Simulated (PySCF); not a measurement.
# Run report: C₂H₇Ta (charge +1), single-point calculation

- system: C₂H₇Ta, charge +1, multiplicity 2
- method: UKS B3LYP, Ta def2-SVP with ECP60, H def2-SVP, C def2-SVP; non-relativistic Hamiltonian with a scalar-relativistic core potential; density fitting (PySCF 2.14.0)

It belongs to a series of runs on one base structure; here: the relaxed geometry in its symmetry frame.

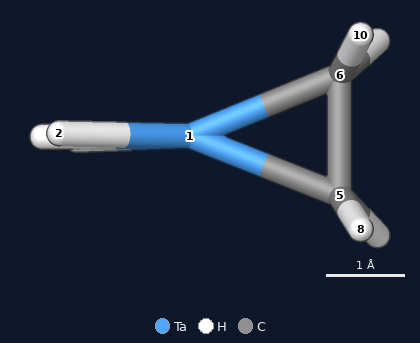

Figure 1. The input geometry (stick view, seen on its broad side; atoms are numbered from 1 in the order of the input). Sticks mark near contacts.

Input file
```python
mol = gto.M(atom='''
Ta     0.00000     0.23937    -0.00000
H      0.99872     1.81826     0.00000
H      0.00000     2.15252    -0.00000
H     -0.99872     1.81826    -0.00000
C     -0.00000    -1.69825     0.77287
C      0.00000    -1.69825    -0.77287
H     -0.91537    -2.08136     1.25218
H      0.91537    -2.08136     1.25218
H     -0.91537    -2.08136    -1.25218
H      0.91537    -2.08136    -1.25218''',
    basis={'Ta': 'def2-SVP', 'H': 'def2-SVP', 'C': 'def2-SVP'},
    ecp={'Ta': 'def2-SVP'},
    charge=1, spin=1)
mf = dft.UKS(mol, xc='B3LYP')
mf.grids.atom_grid = (50, 194)  # f atoms: at least (60, 302), unpruned
mf = mf.density_fit()  # Ta def2-universal-JKFIT, H def2-universal-JKFIT, C def2-universal-JKFIT
mf.conv_tol = 1e-08; mf.max_cycle = 55
mf.kernel(dm0)
```

The script is an equivalent of the set-up of the self-consistent field. The run itself was carried out by a driver, which started from the orbitals of the step before it where there was one and computed the further properties.

Command:
```bash
OMP_NUM_THREADS=2 python <driver script>
```

The program's output
```
init E= -138.629903038115
  HOMO = -0.479084773945  LUMO = -0.466418207539  gap/eV = 0.34467
cycle= 1 E= -135.155063231777  delta_E= 3.47  |g|= 1.76  |ddm|= 2.63
cycle= 2 E= -123.434961433385  delta_E= 11.7  |g|= 3.56  |ddm|= 7.94
  HOMO = -0.322177236828  LUMO = -0.269228143527  gap/eV = 1.44082
cycle= 3 E= -136.612015103774  delta_E= -13.2  |g|= 0.737  |ddm|= 7.64
  HOMO = -0.511906142124  LUMO = -0.42753588022  gap/eV = 2.29583
cycle= 4 E= -136.746182449295  delta_E= -0.134  |g|= 0.604  |ddm|= 1.88
  HOMO = -0.427257160391  LUMO = -0.327144397149  gap/eV = 2.72421
cycle= 5 E= -136.975394886245  delta_E= -0.229  |g|= 0.042  |ddm|= 0.714
  HOMO = -0.436285775857  LUMO = -0.327383942682  gap/eV = 2.96337
cycle= 6 E= -136.976460993594  delta_E= -0.00107  |g|= 0.0151  |ddm|= 0.0763
  HOMO = -0.435344424198  LUMO = -0.325604059769  gap/eV = 2.98619
cycle= 7 E= -136.976706473438  delta_E= -0.000245  |g|= 0.00249  |ddm|= 0.0376
  HOMO = -0.435959048008  LUMO = -0.326013853094  gap/eV = 2.99176
cycle= 8 E= -136.97672501473  delta_E= -1.85e-05  |g|= 0.00109  |ddm|= 0.0143
  HOMO = -0.43583375542  LUMO = -0.325860083986  gap/eV = 2.99254
cycle= 9 E= -136.976730599341  delta_E= -5.58e-06  |g|= 0.000623  |ddm|= 0.00764
  HOMO = -0.435859606104  LUMO = -0.325876059425  gap/eV = 2.99280
cycle= 10 E= -136.97673384922  delta_E= -3.25e-06  |g|= 0.000352  |ddm|= 0.00859
  HOMO = -0.435806589843  LUMO = -0.325831608127  gap/eV = 2.99257
cycle= 11 E= -136.976734380704  delta_E= -5.31e-07  |g|= 0.000124  |ddm|= 0.00354
  HOMO = -0.435780704553  LUMO = -0.325815387596  gap/eV = 2.99231
cycle= 12 E= -136.976734454448  delta_E= -7.37e-08  |g|= 2.39e-05  |ddm|= 0.00157
  HOMO = -0.435780590329  LUMO = -0.325815326971  gap/eV = 2.99231
cycle= 13 E= -136.976734457239  delta_E= -2.79e-09  |g|= 8.69e-06  |ddm|= 0.00021
  HOMO = -0.435781068237  LUMO = -0.32581524574  gap/eV = 2.99232
```

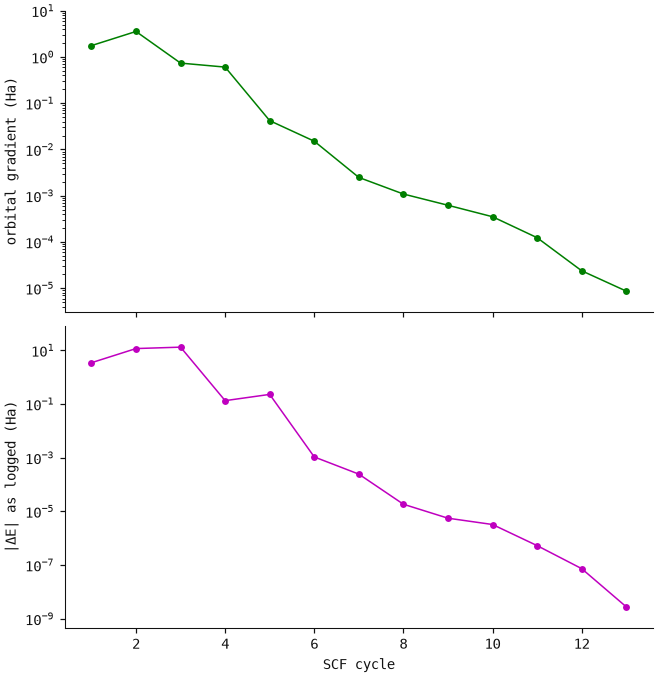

Figure 2. Convergence of the self-consistent field: orbital gradient and size of the energy change against the SCF cycle. The residual comes down, with one marked jump up, by a factor of about 2, at step 2.

```
Extra cycle  E= -136.976734457546  delta_E= -3.07e-10  |g|= 5.19e-06  |ddm|= 4.03e-05
converged SCF energy = -136.976734457546  <S^2> = 0.75238238  2S+1 = 2.002381
```

Summary

```csv
quantity,value
outcome,converged
total energy,−136.976734 hartree
⟨S²⟩,0.752
hardware,"2 threads of Arm Neoverse V1, 24 GiB of memory available, shared host"
wall time,3.2 s (CPU time 6.3 s)
peak memory,1.3 GiB
```
